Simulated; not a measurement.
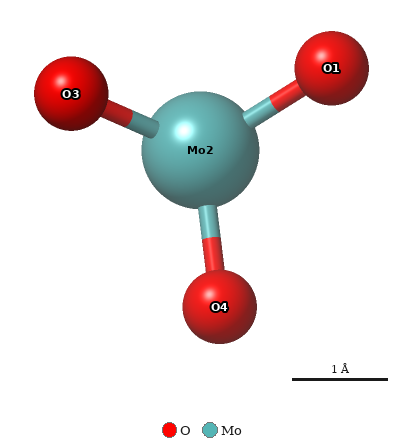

Fig. 1: The input geometry (ball-and-stick view, seen on its broad side; atoms are numbered from 1 in the order of the input). Sticks mark near contacts.

Geometry relaxation of MoO$_{3}$

- system: MoO$_{3}$
- method: PBE/def2-SVP, RKS, core potentials def2-SVP

The geometry comes from this level: PBE0-D4/def2-TZVP. Figures and captions count atoms from 1; the log counts them from 0 in places.

**Log**
```
The last accepted step is kept in runs//last_step.txt (removed where the run ends without a failure and the disk answers)
Functional definition: PBE
  name "PBE"
  parameter kappa = 0.804
  parameter beta = 0.06672455060314922
  exchange = pbe_x(kappa = kappa, mu = beta*pi^2/3)
  correlation = pbe_c(beta = beta)
732 factors; their error is unknown
mean field evaluation 1: about -7966.3231 eV, gradient 1.1e2 eV
mean field evaluation 2: about -7632.8967 eV, gradient 3.6e2 eV
mean field evaluation 4: about -7987.8803 eV, gradient 2.3e1 eV
mean field evaluation 8: about -7989.0616 eV, gradient 5.9e-1 eV
mean field evaluation 16: about -7989.0419 eV, gradient 1.4e-3 eV
mean field -7989.04191676 eV, -293.5918752738 hartree, gradient 4.2e-5 eV, S^2 0.000000; 0 other end points of the search recorded, 0 dependent functions left out
the calculation of the forces begins
reference -7989.04197676 eV, -293.5918774789 hartree; 19, 19 occupied and 54, 54 virtual orbitals, 732 factors
relax step   1: F+E_penalty+E_count = -7989.04191676 eV  Δ(F+E_penalty+E_count) = +0.000e0 eV  max|allowed force component| = 1.316e0 eV/Å  Δτ_max = 0.0000 Å  (28 SCF iters, accepted)
these checks for a lower state are left out or cut short: starts, cluster_reference, orbital_swaps, neighbouring_geometries, increment
732 factors; their error is unknown
mean field -7989.09547090 eV, -293.5938433521 hartree, gradient 1.6e-5 eV, S^2 0.000000; 0 other end points of the search recorded, 0 dependent functions left out
the calculation of the forces begins
reference -7989.09553093 eV, -293.5938455581 hartree; 19, 19 occupied and 54, 54 virtual orbitals, 732 factors
relax step   2: F+E_penalty+E_count = -7989.09547090 eV  Δ(F+E_penalty+E_count) = -5.355e-2 eV  max|allowed force component| = 6.226e-2 eV/Å  Δτ_max = 0.0423 Å  (35 SCF iters, accepted)
these checks for a lower state are left out or cut short: starts, cluster_reference, orbital_swaps, neighbouring_geometries, increment
732 factors; their error is unknown
mean field evaluation 32: about -7989.0956 eV, gradient 1.1e-3 eV
mean field -7989.09558917 eV, -293.5938476987 hartree, gradient 1.6e-5 eV, S^2 0.000000; 0 other end points of the search recorded, 0 dependent functions left out
the calculation of the forces begins
reference -7989.09564921 eV, -293.5938499051 hartree; 19, 19 occupied and 54, 54 virtual orbitals, 732 factors
relax step   3: F+E_penalty+E_count = -7989.09558917 eV  Δ(F+E_penalty+E_count) = -1.183e-4 eV  max|allowed force component| = 4.394e-3 eV/Å  Δτ_max = 0.0013 Å  (31 SCF iters, accepted)
these checks for a lower state are left out or cut short: starts, cluster_reference, orbital_swaps, neighbouring_geometries, increment
732 factors; their error is unknown
mean field -7989.09559012 eV, -293.5938477336 hartree, gradient 6.1e-5 eV, S^2 0.000000; 0 other end points of the search recorded, 0 dependent functions left out
the calculation of the forces begins
reference -7989.09565017 eV, -293.5938499400 hartree; 19, 19 occupied and 54, 54 virtual orbitals, 732 factors
relax step   4: F+E_penalty+E_count = -7989.09559012 eV  Δ(F+E_penalty+E_count) = -9.502e-7 eV  max|allowed force component| = 1.080e-4 eV/Å  Δτ_max = 0.0002 Å  (19 SCF iters, accepted)
```

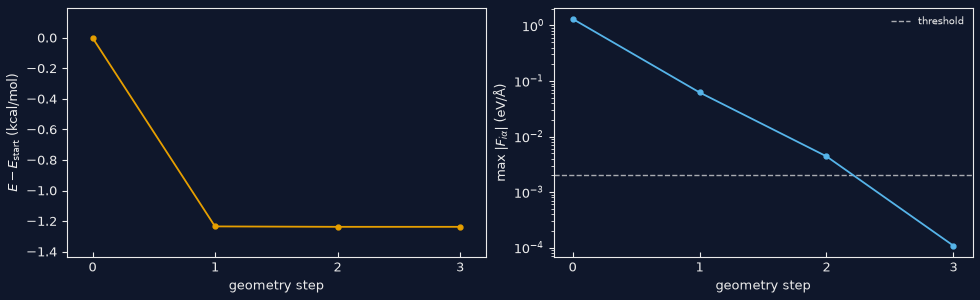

Fig. 2: Progress of the relaxation, step by step (the first geometry is step 0 here and step 1 in the log).

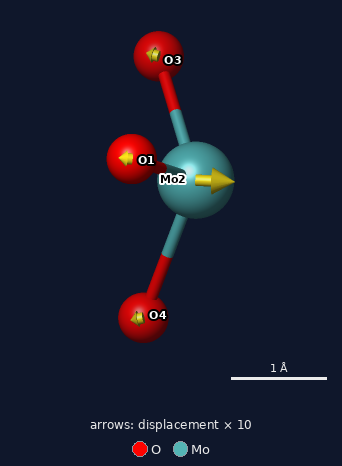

Fig. 3: The starting structure with the displacements as yellow arrows, magnified 10 times (ball-and-stick view, seen at an oblique angle). The two geometries are laid on each other by the best rigid fit. The energy falls by 1.24 kcal/mol in 3 geometry steps. The largest force component goes from 1.3 to 0.00011 eV/Å. The atom that moves furthest after the best rigid fit is Mo2 (0.042 Å). Largest moves by element: Mo 0.042 Å, O 0.014 Å. Among the contacts that change: Mo2–O3 1.692 → 1.714 Å. (Atoms are counted from 1 in the order of the input.)

```
732 factors; their error is unknown
mean field -7989.09559012 eV, -293.5938477336 hartree, gradient 6.1e-5 eV, S^2 0.000000; 1 other end points of the search recorded, 0 dependent functions left out
the calculation of the forces begins
reference -7989.09565017 eV, -293.5938499400 hartree; 19, 19 occupied and 54, 54 virtual orbitals, 732 factors
Total energy: -7989.09565017 eV, -293.5938499400 hartree
Atom 0 at    -0.965118    -0.139289     1.272023 Å, force    -0.000013    -0.000016    -0.000046 eV/Å
Atom 1 at    -0.153834    -0.369783    -0.220487 Å, force     0.000073     0.000020     0.000108 eV/Å
Atom 2 at     1.515552    -0.598124     0.095615 Å, force    -0.000043    -0.000017    -0.000035 eV/Å
Atom 3 at    -0.340899     1.046896    -1.167552 Å, force    -0.000017     0.000013    -0.000027 eV/Å
Dipole moment:    -0.390949    -0.826626    -0.501951 e Å
```

**Trajectory as extended XYZ (Å, eV, eV/Å), 4 frames, from step=1 to step=4**
```
4
Properties=species:S:1:pos:R:3:forces:R:3 step=1 energy=-7989.04192
O    -0.9680   -0.1498    1.2625   -0.5450   0.2613   1.1413
Mo   -0.1381   -0.3365   -0.2003   -0.6194  -1.3157  -0.7946
O     1.5070   -0.6076    0.0888    1.2564  -0.0719   0.2865
O    -0.3452    1.0336   -1.1714   -0.0920   1.1263  -0.6333
4
Properties=species:S:1:pos:R:3:forces:R:3 step=2 energy=-7989.09547
O    -0.9642   -0.1390    1.2710   -0.0314   0.0070   0.0553
Mo   -0.1539   -0.3700   -0.2206   -0.0230  -0.0497  -0.0287
O     1.5143   -0.5974    0.0956    0.0623  -0.0102   0.0109
O    -0.3405    1.0461   -1.1664   -0.0079   0.0529  -0.0375
4
Properties=species:S:1:pos:R:3:forces:R:3 step=3 energy=-7989.09559
O    -0.9650   -0.1392    1.2719   -0.0026   0.0000   0.0039
Mo   -0.1539   -0.3699   -0.2206   -0.0009  -0.0022  -0.0011
O     1.5154   -0.5980    0.0956    0.0044  -0.0013   0.0005
O    -0.3408    1.0468   -1.1674   -0.0009   0.0036  -0.0032
4
Properties=species:S:1:pos:R:3:forces:R:3 step=4 energy=-7989.09559
O    -0.9651   -0.1393    1.2720    0.0000   0.0000   0.0000
Mo   -0.1538   -0.3698   -0.2205    0.0001   0.0000   0.0001
O     1.5156   -0.5981    0.0956    0.0000   0.0000   0.0000
O    -0.3409    1.0469   -1.1676    0.0000   0.0000   0.0000
```

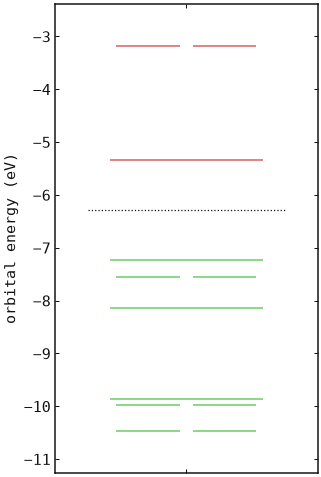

Fig. 4: Orbital energies near the frontier; the dotted line parts filled from empty levels, and levels within 0.02 eV of each other stand side by side. Highest filled −7.23 eV, lowest empty −5.34 eV, 1.89 eV apart.

This output came from the following input.

**Input**
```yaml
crystal:
  periodic: [false, false, false]
  atoms:
    - symbol: O
      position_ang: [-0.968000, -0.149800, 1.262500]
    - symbol: Mo
      position_ang: [-0.138100, -0.336500, -0.200300]
    - symbol: O
      position_ang: [1.507000, -0.607600, 0.088800]
    - symbol: O
      position_ang: [-0.345200, 1.033600, -1.171400]
basis:
  gaussian:
    orbitals: def2-SVP
hamiltonian:
  xc: pbe
relax:
  f_tol: 0.002
output: {orbitals: {seedname: orbitals}}
```

Launched with:
```bash
dft run in.yaml --threads 1 --pin off --max-ram 3480MiB --events-out events.jsonl --progress --plain --runs-dir runs
```

**Summary**

- outcome: converged
- total energy: −293.593850 hartree
- basis functions: 73
- largest force: 0.000 eV/Å
- SCF solution under orbital rotations: stable
- HOMO: −7.23 eV
- LUMO: −5.34 eV
- dipole moment: 5.01 D
- hardware: 1 thread of Intel Xeon (Sapphire Rapids), 16 GiB of memory available, shared host
- wall time: 7.2 s
- peak memory: 0.13 GiB
